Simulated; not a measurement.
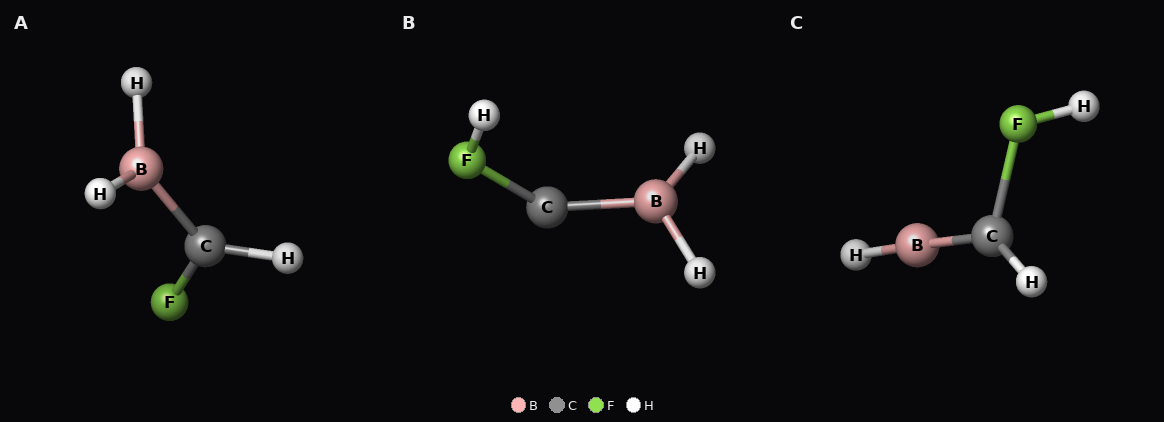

3 stationary structures of one formula. State: charge +1, singlet. Geometries: PBE-D4/def2-SVP. Electronic energies: PBE-D4/def2-SVP, without zero-point energy. No frequency run is at hand to confirm each as a minimum.

**Which structure is the most stable?**

A is lowest (Cs); C lies 183.0 kJ/mol above it (C1), B lies 411.0 kJ/mol above it (Cs).

Time and hardware: 3 timed runs behind this (inputs of 6 atoms) needed 12 to 14 s of wall time each, on 2 threads of Arm Neoverse N1. The hosts were shared with other jobs. The program was a development build.
